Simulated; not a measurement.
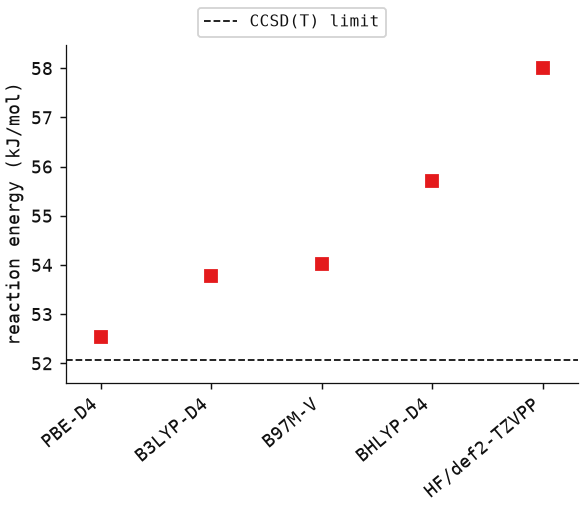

Electronic reaction energy of BSiNH₅OCl (NB(Cl)O[SiH3]) + SiHCl₂F (F[SiH](Cl)Cl) → BSiH₃OCl₂ ([SiH3]OB(Cl)Cl) + SiNH₃ClF (N[SiH](F)Cl) (SMILES in brackets) at several levels (functionals in def2-TZVPP unless a basis is named), isolated molecules at PBE0-D4 triple-zeta geometries, minima by their frequencies, no zero-point or thermal terms. The line is frozen-core CCSD(T) at the basis limit (MP2 extrapolated from triple and quadruple zeta, plus CCSD(T) less MP2 in a smaller set).

### Which level comes closest to the line (CCSD(T) limit), and which misses most?

Closest PBE-D4 (52.5 kJ/mol), against 52.1 kJ/mol; farthest HF/def2-TZVPP (58.0 kJ/mol).

### What range do the values span, the line included?

From 52.1 kJ/mol (CCSD(T) limit) to 58.0 kJ/mol (HF/def2-TZVPP).

Note: one conformer of each flexible molecule.
